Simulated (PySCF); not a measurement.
**NMR shielding calculation of C6H7Br (charge +4)**

System: C6H7Br, charge +4.
Method: GIAO PBE0/def2-SVP NMR shielding, non-relativistic, gas phase (PySCF 2.14.0).

The run did not end well. The geometry comes from this level: GFN2-xTB.

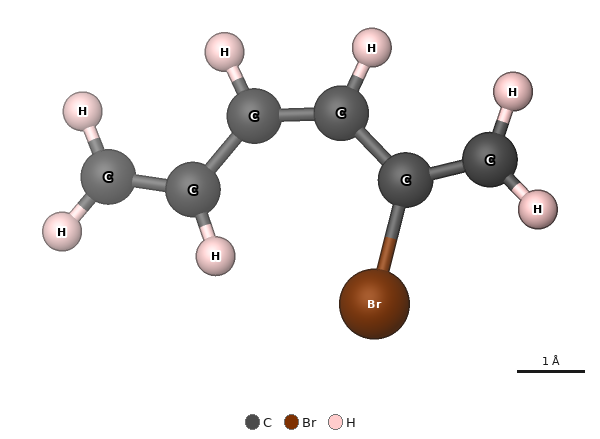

Figure 1. The structure as given in the input (ball-and-stick view, seen at an oblique angle). Bond lengths as drawn: Br–C 1.92 Å, C–C 1.33 to 1.44 Å and C–H 1.08 to 1.09 Å.

### The input
```
{"job": {"kind": "nmr", "xc": "PBE0", "basis": "def2-SVP", "pop": false, "scf": {"diis": false, "max_cycle": 70}}, "charge": 4, "multiplicity": 1}
C     -2.848657     0.650099     0.253261
C     -1.555575     0.627881    -0.068408
C     -0.713366    -0.484962     0.285752
C      0.594960    -0.716394     0.068571
C      1.646964     0.026276    -0.581060
C      2.897339    -0.433028    -0.664076
Br     1.323018     1.740564    -1.378860
H     -3.483063     1.478586    -0.008855
H     -3.314688    -0.161347     0.789634
H     -1.134437     1.461340    -0.604538
H     -1.240063    -1.267571     0.821909
H      0.980167    -1.655921     0.451846
H      3.681131     0.121175    -1.149367
H      3.165593    -1.387172    -0.242953
```

The first line tells a small driver script what to run in PySCF; the rest is the geometry in Å.

Command:
```bash
OMP_NUM_THREADS=1 python <driver script> task.json out
```

### Log
```
final grid: 117928 points
cycle   1  E = -2803.1719613914  dE =  2.448e+00  |g| = 7.599e-01  |ddm| = 4.270e+00
cycle   2  E = -2801.5422427240  dE =  1.630e+00  |g| = 1.853e+00  |ddm| = 3.234e+00
cycle   3  E = -2767.7331147130  dE =  3.381e+01  |g| = 7.554e+00  |ddm| = 3.587e+01
cycle   4  E = -2724.1739262772  dE =  4.356e+01  |g| = 1.147e+01  |ddm| = 4.479e+01
cycle   5  E = -2476.3490443374  dE =  2.478e+02  |g| = 1.991e+01  |ddm| = 4.752e+01
cycle   6  E = -2507.6132606265  dE = -3.126e+01  |g| = 1.225e+01  |ddm| = 5.008e+01
cycle   7  E = -2082.4732915477  dE =  4.251e+02  |g| = 2.192e+01  |ddm| = 5.523e+01
cycle   8  E = -2474.2942387631  dE = -3.918e+02  |g| = 8.730e+00  |ddm| = 6.496e+01
cycle   9  E = -2152.9849860507  dE =  3.213e+02  |g| = 2.105e+01  |ddm| = 6.787e+01
cycle  10  E = -2473.9872183549  dE = -3.210e+02  |g| = 8.355e+00  |ddm| = 6.454e+01
[... 50 cycles left out ...]
cycle  61  E = -2156.7604092776  dE =  3.172e+02  |g| = 2.104e+01  |ddm| = 6.430e+01
cycle  62  E = -2473.9136036753  dE = -3.172e+02  |g| = 8.333e+00  |ddm| = 6.430e+01
cycle  63  E = -2156.7604092776  dE =  3.172e+02  |g| = 2.104e+01  |ddm| = 6.430e+01
cycle  64  E = -2473.9136036753  dE = -3.172e+02  |g| = 8.333e+00  |ddm| = 6.430e+01
cycle  65  E = -2156.7604092776  dE =  3.172e+02  |g| = 2.104e+01  |ddm| = 6.430e+01
cycle  66  E = -2473.9136036753  dE = -3.172e+02  |g| = 8.333e+00  |ddm| = 6.430e+01
cycle  67  E = -2156.7604092776  dE =  3.172e+02  |g| = 2.104e+01  |ddm| = 6.430e+01
cycle  68  E = -2473.9136036753  dE = -3.172e+02  |g| = 8.333e+00  |ddm| = 6.430e+01
cycle  69  E = -2156.7604092776  dE =  3.172e+02  |g| = 2.104e+01  |ddm| = 6.430e+01
cycle  70  E = -2473.9136036753  dE = -3.172e+02  |g| = 8.333e+00  |ddm| = 6.430e+01
SCF not converged, last energy = -2473.9136036753
```

### What the run reported

```tsv
quantity	value
outcome	not converged
total energy	−2473.913604 hartree
HOMO	−179.14 eV
LUMO	−172.19 eV
hardware	1 CPU thread, shared host
wall time	53 s
peak memory	0.69 GiB
```

Some settings of this run were drawn to be unusual or wrong. The run did not converge. At least one of its steps failed, so the values that rest on that step are not results. Spin–orbit coupling is left out, which matters for the heavy atoms.

Hardware used: one thread of Arm Neoverse V1. The machine was shared with other jobs.
